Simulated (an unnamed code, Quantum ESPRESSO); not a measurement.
# Charging blue phosphorene, 2 layers, AB stacking, part 2 of 4

Wanted: the capacitance of blue phosphorene, 2 layers, AB stacking by the effective screening medium.

Quantum ESPRESSO 7.5; plane-wave DFT, PBE, GBRV ultrasoft pseudopotentials; geometry by the unnamed code with PAW datasets.

So far: The structure; Relaxation with the unnamed code.

**3. Ground state: charge -0.028 e**

ESM with bc3 puts vacuum below and a metal electrode at the cell's upper end, z = c/2, which holds the counter charge and sets the zero of potential. tot_charge counts missing electrons, so a negative value adds electrons. The energies and forces that the log prints for charged cells are not used here.

Level of this step: plane-wave DFT, PBE, GBRV ultrasoft pseudopotentials (Quantum ESPRESSO 7.5).

q0.in

```
&control
  prefix = 'q0'
  outdir = './out'
  pseudo_dir = './pseudo'
  calculation = 'scf'
  tprnfor = .true.
/
&system
  ibrav = 0
  nat = 4
  ntyp = 1
  ecutwfc = 40
  ecutrho = 200
  occupations = 'smearing'
  smearing = 'fd'
  degauss = 0.004
  assume_isolated = 'esm'
  esm_bc = 'bc3'
  tot_charge = -0.028
/
&electrons
  conv_thr = 1e-08
  mixing_beta = 0.4
  electron_maxstep = 120
  mixing_mode = 'local-TF'
/
ATOMIC_SPECIES
  P   30.9738  p_pbe_v1.5.uspp.F.UPF
CELL_PARAMETERS angstrom
  3.25757141698350 -0.00000000000000 -0.00000000000000
  -1.62878570849175 2.82113960174978 0.00000000000000
  -0.00000000000000 -0.00000000000000 21.78000000000000
ATOMIC_POSITIONS crystal
  P   0.666666666667 0.333333333333 -0.087647134746
  P   0.333333333333 0.666666666667 -0.030578729170
  P   -0.000000000000 -0.000000000000 0.122406096520
  P   0.666666666667 0.333333333333 0.179474499300
K_POINTS automatic
  24 24 1 0 0 0
```

On the command line:

```bash
$ OMP_NUM_THREADS=1 mpirun -n 4 pw.x -nk 4 -in q0.in > q0.out
```

Output:

```text
Program PWSCF v.7.5 starts
[citation notice left out]

     Parallel version (MPI & OpenMP), running on       4 processor cores
     Number of MPI processes:                 4
     Threads/MPI process:                     1

     MPI processes distributed on     1 nodes
[...]
Current dimensions of program PWSCF are:
     Max number of different atomic species (ntypx) = 10
     Max number of k-points (npk) =  40000
     Max angular momentum in pseudopotentials (lmaxx) =  4
     Message from routine setup:
     using ibrav=0 with symmetry is DISCOURAGED, use correct ibrav instead

     K-points division:     npool     =       4
     Subspace diagonalization in iterative solution of the eigenvalue problem:
     a serial algorithm will be used

     G-vector sticks info
     --------------------
     sticks:   dense  smooth     PW     G-vecs:    dense   smooth      PW
     Sum         511     421    121                64475    46245    7795

     Using Slab Decomposition

     bravais-lattice index     =            0
     lattice parameter (alat)  =       6.1559  a.u.
     unit-cell volume          =    1350.7439 (a.u.)^3
     number of atoms/cell      =            4
     number of atomic types    =            1
     number of electrons       =        20.03
     number of Kohn-Sham states=           14
     kinetic-energy cutoff     =      40.0000  Ry
     charge density cutoff     =     200.0000  Ry
     scf convergence threshold =      1.0E-08
     mixing beta               =       0.4000
     number of iterations used =            8  local-TF  mixing
     Exchange-correlation=  SLA  PW   PBX  PBC
                           (   1   4   3   4   0   0   0)

     Effective Screening Medium Method
     =================================
     Boundary Conditions: Vacuum-Slab-Metal
     total charge in unit cell        =  -0.0280
     grid points for fit at edges     =        4

     celldm(1)=   6.155918  celldm(2)=   0.000000  celldm(3)=   0.000000
     celldm(4)=   0.000000  celldm(5)=   0.000000  celldm(6)=   0.000000

     crystal axes: (cart. coord. in units of alat)
               a(1) = (   1.000000  -0.000000  -0.000000 )
               a(2) = (  -0.500000   0.866025   0.000000 )
               a(3) = (  -0.000000  -0.000000   6.685962 )

     reciprocal axes: (cart. coord. in units 2 pi/alat)
               b(1) = (  1.000000  0.577350  0.000000 )
               b(2) = (  0.000000  1.154701  0.000000 )
               b(3) = (  0.000000  0.000000  0.149567 )

     PseudoPot. # 1 for P  read from file:
     ./pseudo/p_pbe_v1.5.uspp.F.UPF
     Pseudo is Ultrasoft + core correction, Zval =  5.0
     Generated by new atomic code, or converted to UPF format
     Using radial grid of  903 points,  6 beta functions with:
                l(1) =   0
                l(2) =   0
                l(3) =   1
                l(4) =   1
                l(5) =   2
                l(6) =   2
     Q(r) pseudized with  8 coefficients,  rinner =    1.300   1.300   1.300
                                                       1.300   1.300

     atomic species   valence    mass     pseudopotential
     P                 5.00    30.97380     P ( 1.00)

      6 Sym. Ops. (no inversion) found

   Cartesian axes

     site n.     atom                  positions (alat units)
         1        P      tau(   1) = (   0.5000000   0.2886751  -0.5860054  )
         2        P      tau(   2) = (  -0.0000000   0.5773503  -0.2044482  )
         3        P      tau(   3) = (   0.0000000   0.0000000   0.8184026  )
         4        P      tau(   4) = (   0.5000000   0.2886751   1.1999598  )

     number of k points=    61  Fermi-Dirac smearing, width (Ry)=  0.0040
                       cart. coord. in units 2pi/alat
        k(    1) = (   0.0000000   0.0000000   0.0000000), wk =   0.0034722
        k(    2) = (   0.0000000   0.0481125   0.0000000), wk =   0.0208333
        k(    3) = (   0.0000000   0.0962250   0.0000000), wk =   0.0208333
        k(    4) = (   0.0000000   0.1443376   0.0000000), wk =   0.0208333
        k(    5) = (   0.0000000   0.1924501   0.0000000), wk =   0.0208333
        k(    6) = (   0.0000000   0.2405626   0.0000000), wk =   0.0208333
        k(    7) = (   0.0000000   0.2886751   0.0000000), wk =   0.0208333
        k(    8) = (   0.0000000   0.3367877   0.0000000), wk =   0.0208333
        k(    9) = (   0.0000000   0.3849002   0.0000000), wk =   0.0208333
        k(   10) = (   0.0000000   0.4330127   0.0000000), wk =   0.0208333
[...]
k(   61) = (   0.3333333   0.5773503   0.0000000), wk =   0.0069444

     Dense  grid:    64475 G-vectors     FFT dimensions: (  27,  27, 192)

     Smooth grid:    46245 G-vectors     FFT dimensions: (  25,  25, 180)

     Initial potential from superposition of free atoms

     starting charge      19.9994, renormalised to      20.0280

     negative rho (up, down):  7.811E-05 0.000E+00
     Starting wfcs are   16 randomized atomic wfcs

     Self-consistent Calculation

     iteration #  1     ecut=    40.00 Ry     beta= 0.40
     Davidson diagonalization with overlap
     ethr =  1.00E-02,  avg # of iterations =  4.2

     Threshold (ethr) on eigenvalues was too large:
     Diagonalizing with lowered threshold

     Davidson diagonalization with overlap
     ethr =  6.38E-04,  avg # of iterations =  7.4

     negative rho (up, down):  1.110E-04 0.000E+00

     total energy              =     -62.04618850 Ry
     estimated scf accuracy    <       0.10327511 Ry

     iteration #  2     ecut=    40.00 Ry     beta= 0.40
[...]
negative rho (up, down):  1.069E-03 0.000E+00

[...]
total energy              =     -62.03732675 Ry
     estimated scf accuracy    <       0.05934460 Ry

     iteration #  3     ecut=    40.00 Ry     beta= 0.40
[...]
negative rho (up, down):  1.169E-03 0.000E+00

[...]
total energy              =     -62.05767214 Ry
     estimated scf accuracy    <       0.00929804 Ry

     iteration #  4     ecut=    40.00 Ry     beta= 0.40
[...]
c_bands:  1 eigenvalues not converged
     c_bands:  1 eigenvalues not converged
     c_bands:  1 eigenvalues not converged
     c_bands:  1 eigenvalues not converged
[...]
c_bands:  1 eigenvalues not converged
     c_bands:  2 eigenvalues not converged
     c_bands:  2 eigenvalues not converged
     c_bands:  2 eigenvalues not converged
     c_bands:  1 eigenvalues not converged
     c_bands:  2 eigenvalues not converged
     c_bands:  1 eigenvalues not converged
[...]
negative rho (up, down):  4.890E-05 0.000E+00

[...]
total energy              =     -62.06514791 Ry
     estimated scf accuracy    <       0.00069158 Ry

     iteration #  8     ecut=    40.00 Ry     beta= 0.40
[...]
c_bands:  1 eigenvalues not converged
     c_bands:  1 eigenvalues not converged
     c_bands:  1 eigenvalues not converged
     c_bands:  2 eigenvalues not converged
     c_bands:  2 eigenvalues not converged
     c_bands:  1 eigenvalues not converged
     c_bands:  1 eigenvalues not converged
     c_bands:  1 eigenvalues not converged
     c_bands:  1 eigenvalues not converged
     c_bands:  1 eigenvalues not converged
     c_bands:  1 eigenvalues not converged
[...]
negative rho (up, down):  9.224E-05 0.000E+00

[...]
total energy              =     -62.06574032 Ry
     estimated scf accuracy    <       0.00023044 Ry

     iteration #  9     ecut=    40.00 Ry     beta= 0.40
[...]
c_bands:  1 eigenvalues not converged
     c_bands:  2 eigenvalues not converged
     c_bands:  1 eigenvalues not converged
     c_bands:  2 eigenvalues not converged
[...]
negative rho (up, down):  3.963E-05 0.000E+00

[...]
total energy              =     -62.06598571 Ry
     estimated scf accuracy    <       0.00014357 Ry

     iteration # 10     ecut=    40.00 Ry     beta= 0.40
[...]
c_bands:  1 eigenvalues not converged
     c_bands:  2 eigenvalues not converged
[...]
negative rho (up, down):  5.537E-05 0.000E+00

[...]
total energy              =     -62.06610406 Ry
     estimated scf accuracy    <       0.00009389 Ry

     iteration # 11     ecut=    40.00 Ry     beta= 0.40
[...]
c_bands:  1 eigenvalues not converged
     c_bands:  1 eigenvalues not converged
     c_bands:  1 eigenvalues not converged
     c_bands:  1 eigenvalues not converged
[...]
negative rho (up, down):  5.129E-05 0.000E+00

[...]
total energy              =     -62.06614095 Ry
     estimated scf accuracy    <       0.00001372 Ry

     iteration # 12     ecut=    40.00 Ry     beta= 0.40
[...]
c_bands:  1 eigenvalues not converged
     c_bands:  1 eigenvalues not converged
[...]
negative rho (up, down):  4.182E-05 0.000E+00

[...]
total energy              =     -62.06615655 Ry
     estimated scf accuracy    <       0.00002385 Ry

     iteration # 13     ecut=    40.00 Ry     beta= 0.40
[...]
c_bands:  1 eigenvalues not converged
     c_bands:  1 eigenvalues not converged
[...]
negative rho (up, down):  6.403E-05 0.000E+00

[...]
total energy              =     -62.06615278 Ry
     estimated scf accuracy    <       0.00000919 Ry

     iteration # 14     ecut=    40.00 Ry     beta= 0.40
[...]
c_bands:  1 eigenvalues not converged
     c_bands:  2 eigenvalues not converged
[...]
negative rho (up, down):  1.060E-04 0.000E+00

[...]
total energy              =     -62.06615421 Ry
     estimated scf accuracy    <       0.00000388 Ry

     iteration # 15     ecut=    40.00 Ry     beta= 0.40
[...]
negative rho (up, down):  1.077E-04 0.000E+00

[...]
total energy              =     -62.06614904 Ry
     estimated scf accuracy    <       0.00000085 Ry

     iteration # 16     ecut=    40.00 Ry     beta= 0.40
[...]
negative rho (up, down):  1.389E-04 0.000E+00

[...]
total energy              =     -62.06612653 Ry
     estimated scf accuracy    <       0.00000035 Ry

     iteration # 17     ecut=    40.00 Ry     beta= 0.40
[...]
c_bands:  1 eigenvalues not converged
[...]
negative rho (up, down):  1.534E-04 0.000E+00

[...]
total energy              =     -62.06611251 Ry
     estimated scf accuracy    <       0.00000023 Ry

     iteration # 18     ecut=    40.00 Ry     beta= 0.40
[...]
negative rho (up, down):  1.614E-04 0.000E+00

[...]
total energy              =     -62.06610646 Ry
     estimated scf accuracy    <       0.00000011 Ry

     iteration # 19     ecut=    40.00 Ry     beta= 0.40
[...]
negative rho (up, down):  1.597E-04 0.000E+00

[...]
total energy              =     -62.06611288 Ry
     estimated scf accuracy    <       0.00000004 Ry

     iteration # 20     ecut=    40.00 Ry     beta= 0.40
[...]
negative rho (up, down):  1.700E-04 0.000E+00

[...]
End of self-consistent calculation

          k = 0.0000 0.0000 0.0000 (  5807 PWs)   bands (ev):

   -17.2957 -17.1403  -9.8576  -9.1587  -4.1518  -3.1187  -3.1187  -2.9810
    -2.9810  -2.6174   0.8914   0.9038   0.9048   1.0731

          k = 0.0000 0.0481 0.0000 (  5797 PWs)   bands (ev):

   -17.2673 -17.1118  -9.8358  -9.1397  -4.1335  -3.3817  -3.2426  -3.1880
    -3.0497  -2.6000   0.8135   0.9916   0.9947   1.0868

          k = 0.0000 0.0962 0.0000 (  5773 PWs)   bands (ev):

   -17.1819 -17.0265  -9.7721  -9.0850  -4.1107  -3.9986  -3.8621  -3.3750
    -3.2354  -2.5634   0.5890   0.7629   1.2284   1.2367

          k = 0.0000 0.1443 0.0000 (  5767 PWs)   bands (ev):

   -17.0401 -16.8849  -9.6720  -9.0031  -4.8245  -4.6805  -3.9627  -3.6349
    -3.4939  -2.5177   0.2744   0.4422   1.3994   1.5439

          k = 0.0000 0.1925 0.0000 (  5749 PWs)   bands (ev):

   -16.8426 -16.6877  -9.5490  -8.9151  -5.6577  -5.4979  -3.9254  -3.8442
    -3.7833  -2.4795  -0.0782   0.0762   1.6167   1.8620

          k = 0.0000 0.2406 0.0000 (  5745 PWs)   bands (ev):

   -16.5906 -16.4360  -9.4353  -8.8717  -6.4458  -6.2433  -4.2170  -4.0740
    -3.7092  -2.4795  -0.4267  -0.2819   1.8691   2.1172

[...]
the Fermi energy is    -1.2815 ev

!    total energy              =     -62.06611202 Ry
     estimated scf accuracy    <          8.3E-09 Ry
     smearing contrib. (-TS)   =      -0.00025586 Ry
     internal energy E=F+TS    =     -62.06585616 Ry

     The total energy is F=E-TS. E is the sum of the following terms:
     one-electron contribution =   -4913.92336170 Ry
     hartree contribution      =    2460.10798530 Ry
     xc contribution           =     -23.59667029 Ry
     ewald contribution        =    2415.34619054 Ry

     convergence has been achieved in  20 iterations

     negative rho (up, down):  1.700E-04 0.000E+00

     Forces acting on atoms (cartesian axes, Ry/au):

     atom    1 type  1   force =     0.00000000    0.00000000   -0.00186342
     atom    2 type  1   force =     0.00000000    0.00000000   -0.00357560
     atom    3 type  1   force =     0.00000000    0.00000000    0.00482847
     atom    4 type  1   force =     0.00000000    0.00000000    0.00090726

     Total force =     0.006356     Total SCF correction =     0.000153

[...]
=------------------------------------------------------------------------------=
   JOB DONE.
=------------------------------------------------------------------------------=
[...]
```

Read from the output:

```
Fermi energy                                                   : -1.282 eV
vacuum line at the lower end of the cell, over the Fermi level : 4.543 eV
slope of the potential above                                   : -0.5520 eV/Å
vacuum line at the upper end of the cell, over the Fermi level : 1.282 eV
```

The potential energy, planar mean oscillates, so the rows of the table below give means over windows of 2.27 Å about each position, cut where the curve ends. Its maxima inside the range that stand out by 2 % of the span (Å: eV): -1.2: -10.2, 1.0: 3.62, 3.3: -10.3, 5.9: 3.80. Its minima: -1.8: -14.7, -0.7: -14.8, 2.7: -14.9, 3.9: -15.0.

Electrostatic potential energy of an electron; zero at the Fermi level. Table of potential energy, planar mean by z; means over each step:

```csv
z (Å),"potential energy, planar mean (eV)"
-9.76,4.54
-7.49,4.54
-5.22,4.53
-2.95,-1.55
-0.68,-9.04
1.59,-1.66
3.86,-9.43
6.13,3.50
8.40,2.65
10.67,1.68
```

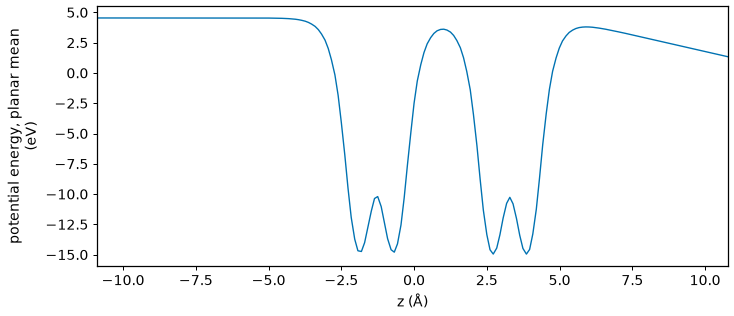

Potential energy, planar mean, plotted against z.

The run needed 20 iterations to bring the estimated error under 1e-08 Ry.

Inside the slab this potential holds the local part of the pseudopotentials, which can be repulsive at the nuclei; only its value in the vacuum has a meaning of its own.

Gauss's law asks for a slope of 180.95 q/A = -0.551 eV/Å in the gap; the run gives -0.552.

**4. SCF with pw.x: charge -0.014 e**

The charge is stepped; where the run before has converged, its density is the start.

q1.in, as its differences from the input of step 3:

```diff
@@ -1,3 +1,3 @@
 &control
-  prefix = 'q0'
+  prefix = 'q1'
   outdir = './out'
@@ -18,3 +18,3 @@
   esm_bc = 'bc3'
-  tot_charge = -0.028
+  tot_charge = -0.014
 /
@@ -25,2 +25,3 @@
   mixing_mode = 'local-TF'
+  startingpot = 'file'
 /
```

On the command line:

```bash
$ cp -r out/q0.save out/q1.save
$ OMP_NUM_THREADS=1 mpirun -n 4 pw.x -nk 4 -in q1.in > q1.out
```

Output:

```text
[banner, memory and clock lines left out]
Program PWSCF v.7.5 starts
[...]
Message from routine setup:
[...]
number of electrons       =        20.01
     number of Kohn-Sham states=           14
     kinetic-energy cutoff     =      40.0000  Ry
     charge density cutoff     =     200.0000  Ry
[...]
number of k points=    61  Fermi-Dirac smearing, width (Ry)=  0.0040
[...]
Dense  grid:    64475 G-vectors     FFT dimensions: (  27,  27, 192)
[...]
The initial density is read from file :
[...]
negative rho (up, down):  1.699E-04 0.000E+00
     Starting wfcs are   16 randomized atomic wfcs
[...]
negative rho (up, down):  1.185E-04 0.000E+00
[...]
estimated scf accuracy    <       0.01288039 Ry
[...]
negative rho (up, down):  1.094E-04 0.000E+00
[...]
estimated scf accuracy    <       0.00898796 Ry
[...]
negative rho (up, down):  1.479E-04 0.000E+00
[...]
estimated scf accuracy    <       0.00176251 Ry
[...]
negative rho (up, down):  9.535E-05 0.000E+00
[...]
estimated scf accuracy    <       0.00053426 Ry
[...]
negative rho (up, down):  1.347E-05 0.000E+00
[...]
estimated scf accuracy    <       0.00040252 Ry
[...]
negative rho (up, down):  1.155E-05 0.000E+00
[...]
estimated scf accuracy    <       0.00023891 Ry
[...]
negative rho (up, down):  1.602E-05 0.000E+00
[...]
estimated scf accuracy    <       0.00002261 Ry
[...]
negative rho (up, down):  3.469E-05 0.000E+00
[...]
estimated scf accuracy    <       0.00024830 Ry
[...]
negative rho (up, down):  9.408E-05 0.000E+00
[...]
estimated scf accuracy    <       0.00000798 Ry
[...]
negative rho (up, down):  1.166E-04 0.000E+00
[...]
estimated scf accuracy    <       0.00000311 Ry
[...]
negative rho (up, down):  1.214E-04 0.000E+00
[...]
estimated scf accuracy    <       0.00000186 Ry
[...]
negative rho (up, down):  1.172E-04 0.000E+00
[...]
estimated scf accuracy    <       0.00000107 Ry
[...]
negative rho (up, down):  1.657E-04 0.000E+00
[...]
estimated scf accuracy    <       0.00000025 Ry
[...]
negative rho (up, down):  1.626E-04 0.000E+00
[...]
estimated scf accuracy    <       0.00000052 Ry
[...]
negative rho (up, down):  1.654E-04 0.000E+00
[...]
estimated scf accuracy    <       0.00000004 Ry
[...]
negative rho (up, down):  1.739E-04 0.000E+00
[...]
estimated scf accuracy    <       0.00000017 Ry
[...]
negative rho (up, down):  1.781E-04 0.000E+00
[...]
estimated scf accuracy    <       0.00000003 Ry
[...]
negative rho (up, down):  1.789E-04 0.000E+00
[...]
estimated scf accuracy    <       0.00000001 Ry
[...]
negative rho (up, down):  1.798E-04 0.000E+00
[...]
the Fermi energy is    -2.9015 ev
!    total energy              =     -62.06395995 Ry
     estimated scf accuracy    <          1.7E-09 Ry
     smearing contrib. (-TS)   =      -0.00016412 Ry
     internal energy E=F+TS    =     -62.06379583 Ry
[...]
one-electron contribution =   -4911.60324414 Ry
     hartree contribution      =    2457.78392031 Ry
     xc contribution           =     -23.59066254 Ry
     ewald contribution        =    2415.34619054 Ry
     convergence has been achieved in  19 iterations
     negative rho (up, down):  1.798E-04 0.000E+00
[...]
Total force =     0.005855     Total SCF correction =     0.000151
[...]
```

Hardware: 4 MPI ranks.

This step gave:

```
Fermi energy                                                   : -2.901 eV
vacuum line at the lower end of the cell, over the Fermi level : 4.557 eV
slope of the potential above                                   : -0.2760 eV/Å
vacuum line at the upper end of the cell, over the Fermi level : 2.902 eV
```

The electrode's potential over the Fermi level goes from 1.282 to 2.902 eV, the far face's from 4.543 to 4.557 eV.

(Continued in part 3 of 4.)

[Logs are printed without paths, hosts, clocks, repeated set-up lines and the standing remarks that a program may print on its own settings, such as how far it seeks lower states.]

[Hosts, paths, dates, database ids (printed as entryN), source tags and the programs' standing remarks are cut or masked in the printed files.]

[Maps of the electrostatic potential energy from the unnamed code leave out the sawtooth potential of an applied field or a dipole correction, so their vacuum need not be flat; planar profiles and work functions include it.]
